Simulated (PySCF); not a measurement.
**CH$_{3}$Al$_{2}$F$_{5}$: excited-state calculation**

The run: excited-state calculation of CH$_{3}$Al$_{2}$F$_{5}$, SMILES [CH3][Al-]1([F])[F+][Al-]([F])([F])[F+]1. Method and program: TDDFT CAM-B3LYP/def2-SVPD, vertical, gas phase, core orbitals frozen in the response (PySCF 2.14.0).

The geometry comes from this level: PBE0-D3(BJ)/def2-SVP.

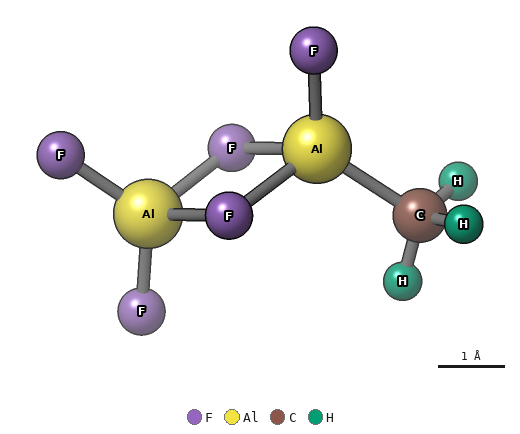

**Figure 1.** The structure (ball-and-stick view, seen at a tilt). Sticks mark near contacts.

**Key numbers**

- outcome: converged
- total energy: −1023.804959 hartree
- HOMO: −11.08 eV
- LUMO: −0.31 eV
- dipole moment: 2.73 D
- mean polarisability: 52.51 a.u.
- vertical ionisation energy: 12.24 eV
- vertical electron affinity: −0.28 eV
- lowest singlet excitation: 8.00 eV
- hardware: 1 CPU thread, shared host
- wall time: 2.3 min
- peak memory: 1.1 GiB

**The input**
```
{"job": {"kind": "uv", "xc": "CAM-B3LYP", "basis": "def2-SVPD", "nstates": 6, "ntriplets": 2, "ip": true}, "charge": 0, "multiplicity": 1}
F     -2.783927    -2.055628    -0.693035
Al    -1.183004    -1.675188    -0.713220
F     -0.040715    -2.652221    -1.389030
F     -0.610426    -1.053650     0.875693
Al    -0.298132     0.714068     0.429290
F     -1.548601     1.589790     1.078509
C      1.560965     1.187725     0.404859
F     -0.901620     0.039555    -1.183730
H      2.182720     0.376129    -0.004248
H      1.926707     1.416586     1.418274
H      1.728753     2.084300    -0.213186
```

The first line tells a small driver script what to run in PySCF; the rest is the geometry in Å.

Launch command:
```bash
OMP_NUM_THREADS=1 python <driver script> task.json out
```

**What the program printed**
```
coarse grid: 11624 points
cycle   1  E = -1023.4719372000  dE =  3.329e-01  |g| = 1.070e+00  |ddm| = 3.919e+00
cycle   2  E = -1023.3688111323  dE =  1.031e-01  |g| = 1.413e+00  |ddm| = 2.152e+00
cycle   3  E = -1023.6750214479  dE = -3.062e-01  |g| = 8.311e-02  |ddm| = 1.068e+00
cycle   4  E = -1023.6760709991  dE = -1.050e-03  |g| = 4.274e-02  |ddm| = 1.229e-01
cycle   5  E = -1023.6763834953  dE = -3.125e-04  |g| = 7.847e-03  |ddm| = 3.893e-02
cycle   6  E = -1023.6763946126  dE = -1.112e-05  |g| = 2.598e-03  |ddm| = 8.923e-03
cycle   7  E = -1023.6763962436  dE = -1.631e-06  |g| = 5.361e-04  |ddm| = 3.463e-03
final grid: 109128 points
cycle   8  E = -1023.8049562147  dE = -2.172e-05  |g| = 3.894e-03  |ddm| = 3.237e-02
cycle   9  E = -1023.8049556852  dE =  5.296e-07  |g| = 4.482e-03  |ddm| = 7.767e-03
cycle  10  E = -1023.8049591902  dE = -3.505e-06  |g| = 3.834e-04  |ddm| = 3.473e-03
cycle  11  E = -1023.8049592134  dE = -2.319e-08  |g| = 1.810e-04  |ddm| = 4.797e-04
cycle  12  E = -1023.8049592208  dE = -7.447e-09  |g| = 2.919e-05  |ddm| = 2.216e-04
cycle  13  E = -1023.8049592210  dE = -2.053e-10  |g| = 1.233e-05  |ddm| = 5.185e-05
```

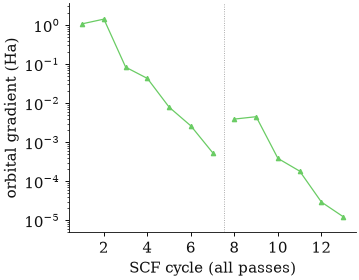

**Figure 2.** Convergence of the self-consistent field: orbital gradient against the SCF cycle. The dotted line marks the change from a coarse to the final integration grid. The first 7 cycles use a coarse grid, the final grid takes over at cycle 8, and the field converges after 13 cycles in all.

```
converged SCF energy = -1023.8049592210

Static polarisability (au): isotropic 52.510, principal 46.558 52.042 58.930

Singlet excitations
state   eV       nm        f      main configurations
  1   7.9989    155.0   0.18144   H->L 0.79, H->L+1 0.17
  2   8.8396    140.3   0.04400   H->L+2 0.87
  3   9.0969    136.3   0.03583   H->L+1 0.70, H->L 0.14, H->L+5 0.08
  4   9.6066    129.1   0.01294   H-3->L 0.70, H-3->L+1 0.14
  5   9.7084    127.7   0.01816   H->L+3 0.63, H-1->L 0.09
  6   9.7497    127.2   0.00003   H-6->L 0.66, H-6->L+1 0.15

Triplet excitations (Tamm-Dancoff, eV): 7.3956 8.1877
Vertical ionisation energy (delta-SCF) = 12.2425 eV
Vertical electron affinity (delta-SCF) = -0.2810 eV
```

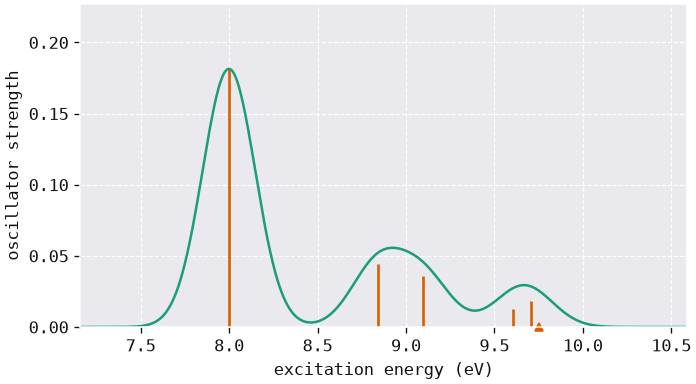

**Figure 3.** Computed excitations as sticks (degenerate states added up, dark ones marked on the axis), with a Gaussian envelope of 0.35 eV full width at half maximum, scaled to the tallest. Of the 6 states the lowest lies at 8.00 eV (f = 0.181); the strongest line is at 8.00 eV, or 155 nm (f = 0.181).

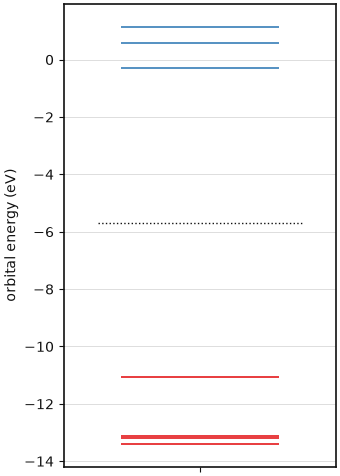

**Figure 4.** Orbital energies near the frontier; the dotted line parts filled from empty levels, and levels within 0.02 eV of each other stand side by side. Highest filled −11.08 eV, lowest empty −0.31 eV, 10.77 eV apart.

Hardware: one thread of Intel Xeon Platinum 8259CL. The machine was shared with other jobs.
